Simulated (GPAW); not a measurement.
**1T-MnS2 monolayer: simulated STM images**

What would a tunnelling microscope show on 1T-MnS2 monolayer?

Calculated with GPAW 26.7.0; GPAW, PAW setups; layer in a repeated cell with vacuum, relaxation of atoms and in-plane cell, in the first sound run; inputs show where later runs differ.

**1. Starting point**

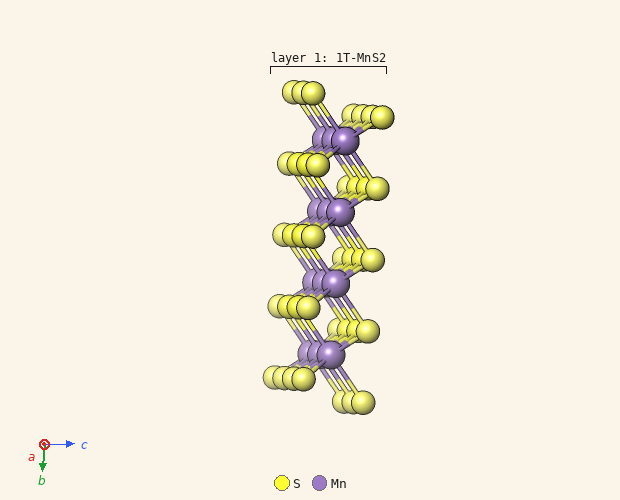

Start, viewed from the side, with the c axis across the page; sulfur yellow, manganese light purple. 2×3×1 cells are drawn. Some periodic images of atoms are drawn too.

The cell holds 3 atoms: 2 S and 1 Mn. Cell: a = 3.326 Å, b = 3.326 Å, c = 20.608 Å, α = 90.0°, β = 90.0°, γ = 120.0°. Vacuum lies along c.

**2. Relaxing the atoms**

Forces are removed first; all later runs use this geometry.

run.py

```python
import json
import numpy as np
from ase import Atoms
from ase.filters import FrechetCellFilter
from ase.optimize import BFGS
from gpaw import GPAW, PW

slab = Atoms(
    ['S', 'Mn', 'S'],
    positions=[
        [1.66293, 0.96009, 9.00000],
        [0.00000, 0.00000, 10.30382],
        [-0.00000, 1.92018, 11.60764]],
    cell=[[3.32585, 0.0, 0.0], [-1.66293, 2.88027, 0.0], [0.0, 0.0, 20.6076]],
    pbc=[True, True, True],
    magmoms=[0.0, 4.0, 0.0])

slab.calc = GPAW(mode=PW(600), xc='PBE', kpts={'size': (12, 12, 1), 'gamma': True},
                 occupations={'name': 'fermi-dirac', 'width': 0.05}, nbands='160%',
                 convergence={'density': 1e-05}, maxiter=200,
                 symmetry={'tolerance': 1e-3}, txt='slab.txt')
result = {}
# The in-plane cell is free; stress needs a cell that repeats along all three vectors
path = []
opt = BFGS(FrechetCellFilter(slab, mask=[1, 1, 0, 0, 0, 1]), maxstep=0.2)
opt.attach(lambda: path.append((slab.get_potential_energy(), slab.positions.tolist(), slab.get_forces().tolist())))
result['relaxed'] = bool(opt.run(fmax=0.02, steps=45))
result['path'] = path
result['cell'] = slab.cell.tolist()
print('in-plane lattice', slab.cell.cellpar().round(4)[[0, 1, 5]])
energy = slab.get_potential_energy()
fermi = slab.calc.get_fermi_level()
v = slab.calc.get_electrostatic_potential().mean((0, 1)) - fermi
n = slab.calc.get_pseudo_density().mean((0, 1))
L = slab.cell[2, 2]
z = np.arange(len(v)) * L / len(v)
low, high = slab.positions[:, 2].min(), slab.positions[:, 2].max()
below, above = np.interp([low - 6.8, high + 6.8], z, v)
slopes = [np.interp(x, z, np.gradient(v, z)) for x in (low - 6.8, high + 6.8)]
eps = np.array([[slab.calc.get_eigenvalues(k, s) for k in range(len(slab.calc.get_ibz_k_points()))]
                for s in range(slab.calc.get_number_of_spins())]) - fermi
top, bottom = eps[eps < 0].max(), eps[eps > 0].min()
dipole = slab.get_dipole_moment()[2]
print(f'energy {energy:.4f} eV, Fermi level {fermi:.4f} eV, dipole {dipole:.5f} e A')
print(f'potential 6.8 A off the faces, from the Fermi level: lower {below:.4f} eV, upper {above:.4f} eV')
print(f'slope of the potential there: lower {slopes[0]:.5f}, upper {slopes[1]:.5f} eV/A')
print(f'nearest levels on the mesh: {top:.4f} and {bottom:.4f} eV')
print('magnetic moment', round(slab.get_magnetic_moment(), 3))
result.update(energy=energy, fermi=fermi, dipole=dipole, below=below, above=above, slopes=slopes, edges=[top, bottom],
              z=z.tolist(), v=v.tolist(), n=n.tolist(), positions=slab.positions.tolist(),
              forces=slab.get_forces(apply_constraint=False).tolist(), moments=slab.get_magnetic_moments().tolist())
json.dump(result, open('result.json', 'w'))
```

On the command line:

```sh
> OMP_NUM_THREADS=1 OPENBLAS_NUM_THREADS=1 python run.py
```

The log of the run:

```text
Step          Energy          fmax
BFGS:    0      -19.567625        0.341690
BFGS:    1      -19.572426        0.257676
BFGS:    2      -19.579305        0.017776
in-plane lattice [  3.3438   3.3438 120.0001]
energy -19.5764 eV, Fermi level -2.6271 eV, dipole 0.00033 e A
potential 6.8 A off the faces, from the Fermi level: lower 5.7332 eV, upper 5.7318 eV
slope of the potential there: lower 0.00033, upper 0.00030 eV/A
nearest levels on the mesh: -0.0009 and 0.0025 eV
magnetic moment 2.957
```

Wall time 4.7 min (1 thread of Arm Neoverse V2, shared host); peak memory 0.49 GiB.

Numbers from this step:

- dipole along the normal: 3.31e-4 e·Å
- levels nearest the Fermi level on the mesh: -8.59e-4, 0.002546 eV from the Fermi level
- site moments: -0.02033, 2.851, -0.02033 μB
- sum of the site moments: 2.811 μB

Table of electrostatic potential energy of an electron (without an applied field's), less the Fermi level, planar mean by z:

| z (Å) | electrostatic potential energy of an electron (without an applied field's), less the Fermi level, planar mean (eV) |
| --- | --- |
| 0 | 5.73 |
| 2 | 5.73 |
| 4 | 5.73 |
| 6 | 5.73 |
| 8 | 3.57 |
| 10 | -9.06 |
| 12 | -7.08 |
| 14 | 5.70 |
| 16 | 5.73 |
| 18 | 5.73 |
| 20 | 5.73 |

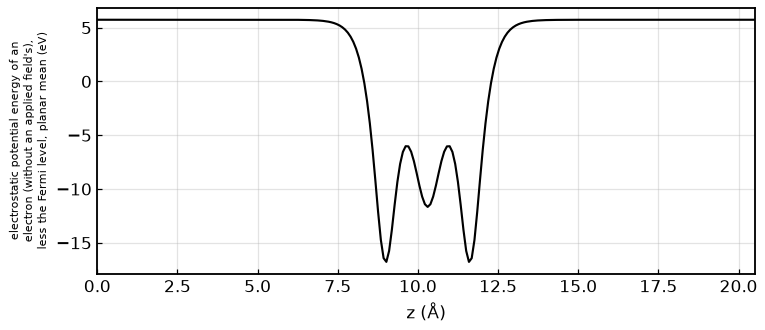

Electrostatic potential energy of an electron (without an applied field's), less the Fermi level, planar mean, plotted against z.

Pseudo valence density, planar mean against z:

| z (Å) | pseudo valence density, planar mean (e/Å³) |
| --- | --- |
| 4 | 0 |
| 6 | 2.3e-4 |
| 8 | 0.116 |
| 10 | 1.19 |
| 12 | 0.369 |
| 14 | 0.00153 |
| 16 | 3.9e-6 |

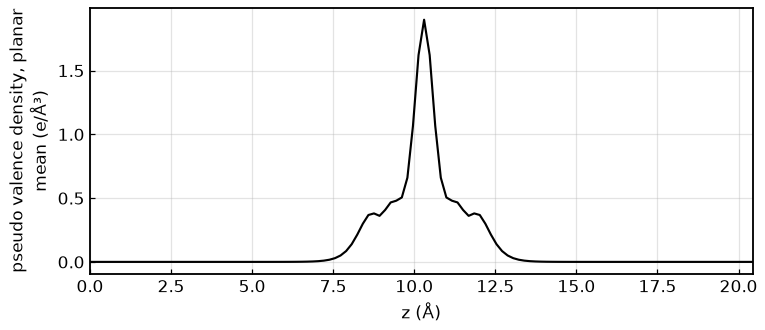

Pseudo valence density, planar mean, plotted against z.

Site moment by atom:

| atom | site moment (μB) |
| --- | --- |
| S1 | -0.02 |
| Mn2 | 2.85 |
| S3 | -0.02 |

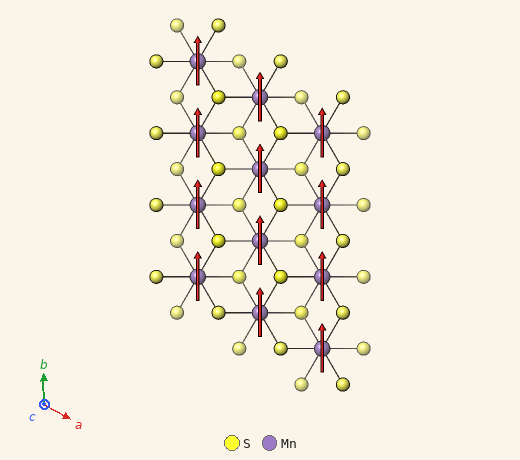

Site moment as arrows, the longest 2.85 μB. Up and down stand for the sign. Arrows give size and sign along the axis of quantisation, drawn up and down the page. 2×3×1 cells are drawn. Some periodic images of atoms are drawn too.

The relaxation lowered the energy of the cell by 0.0120 eV (energies extrapolated to zero smearing; the optimiser's log prints free energies). The largest force left on a free atom is 0.0014 eV/Å.

**3. Plane waves, PBE**

The work function is the vacuum plateau of the electrostatic potential less the Fermi level; a dipole layer lets the two faces have plateaus of their own.

This step: GPAW, PAW setups; slab in vacuum (GPAW 26.7.0).

run.py

```python
import json
import numpy as np
from ase import Atoms
from ase.dft.stm import STM
from gpaw import GPAW, PW

slab = Atoms(
    ['S', 'Mn', 'S'],
    positions=[
        [1.67188, 0.96526, 9.00000],
        [0.00000, -0.00000, 10.32404],
        [0.00000, 1.93052, 11.64808]],
    cell=[[3.34375, 0.0, 0.0], [-1.67188, 2.89577, 0.0], [0.0, 0.0, 20.6481]],
    pbc=[True, True, False],
    magmoms=[0.0, 4.0, 0.0])

slab.calc = GPAW(mode=PW(400), xc='PBE', kpts={'size': (12, 12, 1), 'gamma': True},
                 occupations={'name': 'fermi-dirac', 'width': 0.05}, nbands='160%',
                 convergence={'density': 1e-05}, maxiter=200,
                 poissonsolver={'dipolelayer': 'xy'},
                 symmetry={'tolerance': 1e-3}, txt='slab.txt')
result = {}
energy = slab.get_potential_energy()
fermi = slab.calc.get_fermi_level()
v = slab.calc.get_electrostatic_potential().mean((0, 1)) - fermi
n = slab.calc.get_pseudo_density().mean((0, 1))
L = slab.cell[2, 2]
z = np.arange(len(v)) * L / len(v)
low, high = slab.positions[:, 2].min(), slab.positions[:, 2].max()
below, above = np.interp([low - 6.8, high + 6.8], z, v)
slopes = [np.interp(x, z, np.gradient(v, z)) for x in (low - 6.8, high + 6.8)]
eps = np.array([[slab.calc.get_eigenvalues(k, s) for k in range(len(slab.calc.get_ibz_k_points()))]
                for s in range(slab.calc.get_number_of_spins())]) - fermi
top, bottom = eps[eps < 0].max(), eps[eps > 0].min()
dipole = slab.get_dipole_moment()[2]
print(f'energy {energy:.4f} eV, Fermi level {fermi:.4f} eV, dipole {dipole:.5f} e A')
print(f'potential 6.8 A off the faces, from the Fermi level: lower {below:.4f} eV, upper {above:.4f} eV')
print(f'slope of the potential there: lower {slopes[0]:.5f}, upper {slopes[1]:.5f} eV/A')
print(f'nearest levels on the mesh: {top:.4f} and {bottom:.4f} eV')
print('magnetic moment', round(slab.get_magnetic_moment(), 3))
result.update(energy=energy, fermi=fermi, dipole=dipole, below=below, above=above, slopes=slopes, edges=[top, bottom],
              z=z.tolist(), v=v.tolist(), n=n.tolist(), positions=slab.positions.tolist(),
              forces=slab.get_forces(apply_constraint=False).tolist(), moments=slab.get_magnetic_moments().tolist())

# Images need the states of the whole zone, up to time reversal
slab.calc = slab.calc.fixed_density(symmetry={'point_group': False}, txt='states.txt', nbands='250%',
                                    convergence={'bands': 'CBM+1.3'})
stm = STM(slab)
result['stm'] = []
for bias in [-1.0, 1.0]:
    height = high + 3.0
    current = stm.get_averaged_current(bias, height)
    x, y, h = stm.scan(bias, current)
    i, f = divmod(height / L * stm.ldos.shape[2], 1)
    I = abs((1 - f) * stm.ldos[:, :, int(i)] + f * stm.ldos[:, :, int(i) + 1])
    print(f'bias {bias} V: mean current at 3.0 A {current:.4e}, corrugation {np.ptp(h):.4f} A')
    result['stm'].append(dict(bias=bias, current=current, h=(h - high).tolist(), I=I.tolist()))
json.dump(result, open('result.json', 'w'))
```

The log of the run:

```text
energy -19.5421 eV, Fermi level -2.6346 eV, dipole -0.00018 e A
potential 6.8 A off the faces, from the Fermi level: lower 5.7328 eV, upper 5.7360 eV
slope of the potential there: lower 0.00001, upper -0.00001 eV/A
nearest levels on the mesh: -0.0013 and 0.0023 eV
magnetic moment 2.957
bias -1.0 V: mean current at 3.0 A 6.9301e-05, corrugation 0.2602 A
bias 1.0 V: mean current at 3.0 A 2.8393e-05, corrugation 0.4327 A
```

The job ended after 4.1 min (1 thread; peak memory 0.67 GiB).

Numbers from this step:

```yaml
dipole_along_the_normal: -1.82e-4 e·Å
levels_nearest_the_fermi_level_on_the_mesh: -0.001293, 0.002318 eV from the Fermi level
upper_work_function: 5.736 eV
lower_work_function: 5.733 eV
site_moments: -0.02040, 2.851, -0.02040 μB
corrugation_minus_1: 0.2602 Å
corrugation_1: 0.4327 Å
sum_of_the_site_moments: 2.810 μB
```

The electrostatic potential energy of an electron (without an applied field's), less the Fermi level, planar mean by z:

| z (Å) | electrostatic potential energy of an electron (without an applied field's), less the Fermi level, planar mean (eV) |
| --- | --- |
| 0 | 5.73 |
| 2 | 5.73 |
| 4 | 5.73 |
| 6 | 5.73 |
| 8 | 3.68 |
| 10 | -8.79 |
| 12 | -7.75 |
| 14 | 5.70 |
| 16 | 5.74 |
| 18 | 5.74 |
| 20 | 5.74 |

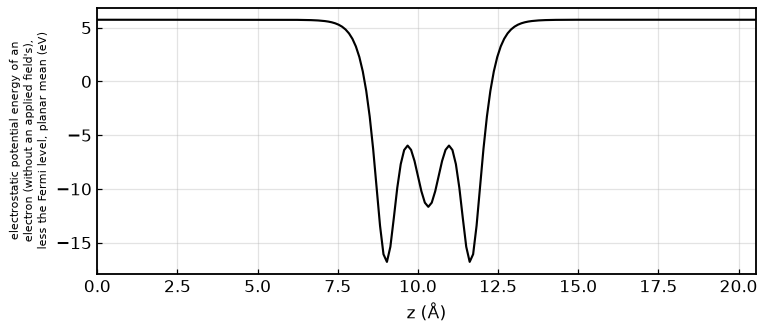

Electrostatic potential energy of an electron (without an applied field's), less the Fermi level, planar mean, plotted against z.

Table of pseudo valence density, planar mean by z:

| z (Å) | pseudo valence density, planar mean (e/Å³) |
| --- | --- |
| 5 | 1.2e-5 |
| 6 | 2.2e-4 |
| 7 | 0.00498 |
| 8 | 0.110 |
| 9 | 0.374 |
| 10 | 1.15 |
| 11 | 0.519 |
| 12 | 0.368 |
| 13 | 0.0388 |
| 14 | 0.00160 |
| 15 | 7.9e-5 |

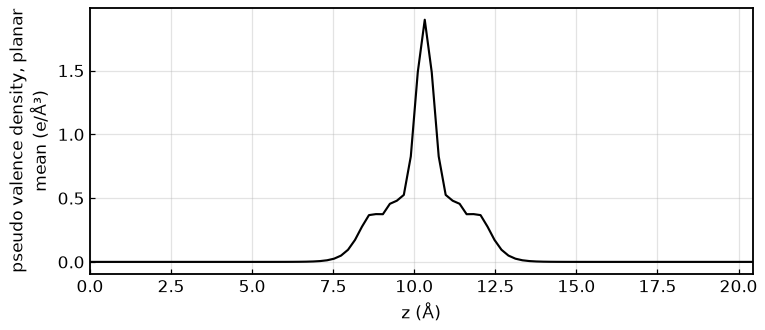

Pseudo valence density, planar mean, plotted against z.

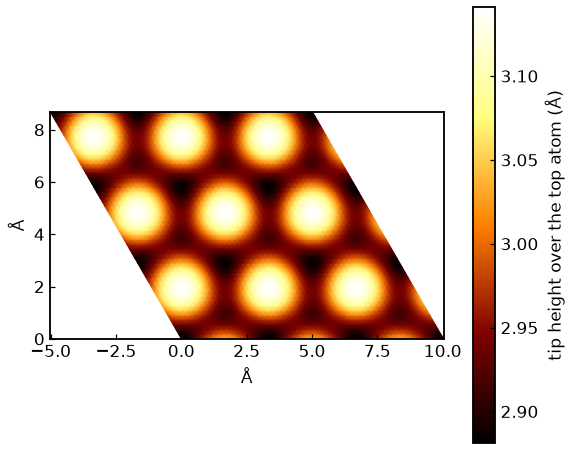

Tip height over the top atom over a1 and a2. Sample bias -1 V, constant current at the mean current 3.0 Å over the top atom. The cell is repeated, with its origin at the lower left corner.

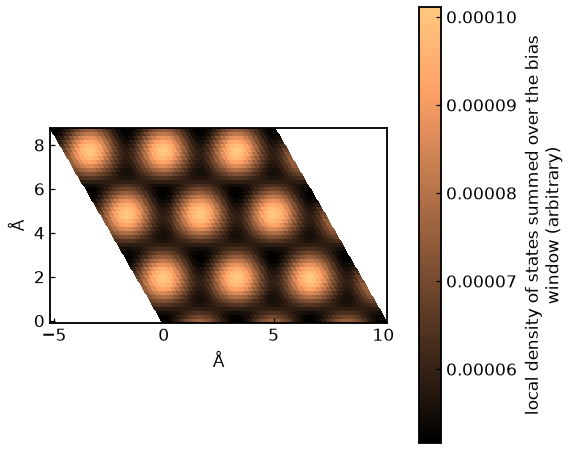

Local density of states summed over the bias window over a1 and a2. Sample bias -1 V, constant height 3.0 Å over the top atom. The cell is repeated, with its origin at the lower left corner.

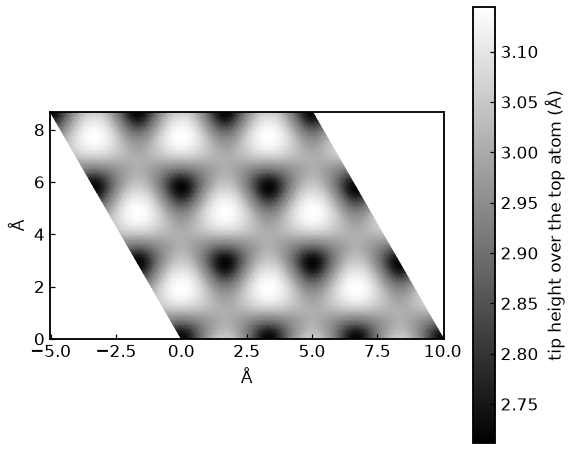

Tip height over the top atom over a1 and a2. Sample bias 1 V, constant current at the mean current 3.0 Å over the top atom. The cell is repeated, with its origin at the lower left corner.

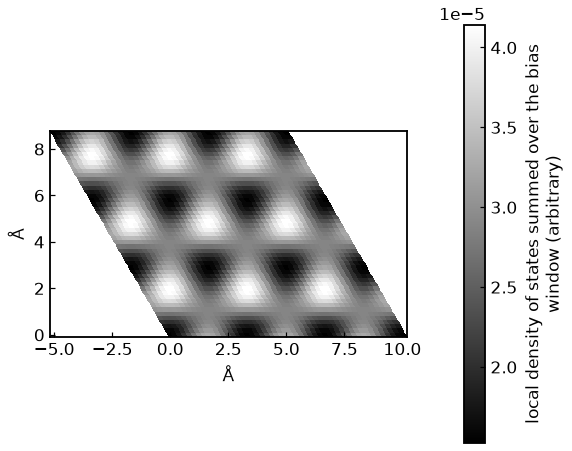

Local density of states summed over the bias window over a1 and a2. Sample bias 1 V, constant height 3.0 Å over the top atom. The cell is repeated, with its origin at the lower left corner.

The potential is flat to 9.4e-6 eV/Å where it is read, so the vacuum is wide enough.

**4. Summary of results**

```
work function, both faces : 5.74 eV
dipole along the normal   : -1.8e-4 e Å
corrugation at -1 V       : 0.260 Å
corrugation at 1 V        : 0.433 Å
```

The corrugation at constant current is largest at 1 V, where the tip height varies by 0.43 Å over the cell. Negative sample bias images filled states, positive bias empty ones. The images are of Tersoff-Hamann type: an s-wave tip, no tip-sample forces, heights closer than in a microscope. One magnetic start was tried; another order may lie lower. The layer's cell and atoms come from the relaxation; spin-orbit coupling and temperature are left out.

[Logs are printed without paths, hosts, clocks, repeated set-up lines and the standing remarks that a program may print on its own settings, such as how far it seeks lower states.]

[Hosts, paths, dates, database ids (printed as entryN), source tags and the programs' standing remarks are cut or masked in the printed files.]
